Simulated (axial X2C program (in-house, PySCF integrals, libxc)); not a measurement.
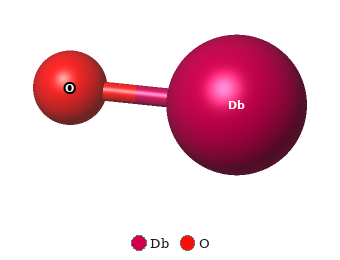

*The molecule at the reference distance of 1.812 Å.*

Run report: DbO⁻, relativistic diatomic calculation

- system: DbO⁻, single determinant with Ω = 1 (not the lowest found).
- method: PBE0, two-component X2C with atomic mean-field Coulomb and Gaunt terms, Db dyall-av2z, O dyall-av2z (cores contracted) (axial X2C program (in-house, PySCF integrals, libxc))

**Input**
```
{"zs": [105, 8], "q": -1, "bas": ["dyall-av2z", "dyall-av2z"], "levels": ["PBE0", "HF", "PBE50", "BP86"], "cc": false, "r0": 1.93, "npts": 10, "nst": 2, "ntry": 6, "opt": {"auxb": 6.0}}
```

The line is the task of a batch: nuclear charges, charge, bases, the levels to run, a first guess of the distance and further settings. This report covers PBE0 with spin-orbit coupling. The log is that of the reference distance 1.812 Å, started from orbitals converged before.

Launched within a batch (the task file carries these settings):
```bash
python <driver script> task.json out
```

**The program's output**
```
two-component X2C + atomic mean field  PBE0
basis functions 208  fitting functions 507  grid points 5075
iter        total energy     max residual
   1     -39715.777105999     1.27e-05
   2     -39715.777106008     1.68e-05
   3     -39715.777106013     7.27e-06
   4     -39715.777106016     4.98e-06
   5     -39715.777106019     1.87e-06
   6     -39715.777106019     8.00e-07
converged
one-electron -54068.00593616  Coulomb 14791.44301621  exact exchange -152.59220205  xc functional -482.69471096  nuclear repulsion 245.31393884  atomic mean-field constant -49.24121190
```

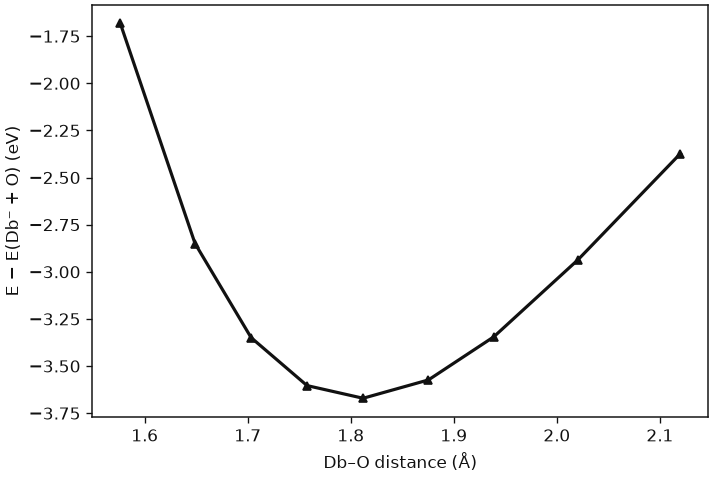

*Energy at 9 bond lengths, for one set of occupations held fixed; the line joins the points.*

A polynomial of degree 6 through 9 points gives rₑ = 1.808 Å, ωₑ = 936.3 cm⁻¹, ωₑxₑ = 4.6 cm⁻¹ and Bₑ = 0.3417 cm⁻¹. The minimum lies 3.67 eV below Db⁻ + O, each computed as one determinant at the same level.

**What the run reported**

```
                 quantity                                                                 value
                  outcome                             converged; a filled level lies above zero
           bond length rₑ                                                               1.808 Å
                       ωₑ                                                            936.3 cm⁻¹
    energy at the minimum                                                  −39715.77712 hartree
depth below the fragments                                                               3.67 eV
                 hardware  1 thread of Arm Neoverse N1, 98 GiB of memory available, shared host
                wall time                                                                  15 s
```

**What is odd here**

One thing in this input was made odd on purpose: sparse fitting set (auxb = 6.0). The program ran to the end. Its numbers are those of the input as typed; this run alone doesn't show how far the oddity moves them. The highest filled level (PBE0, up to 0.91 eV) lies above zero. That is common for anions, where the functional's self-interaction leaves the outer electrons unbound; only the finite basis holds them, so such levels depend on it. Limits: 9 of the 10 points asked for were kept.
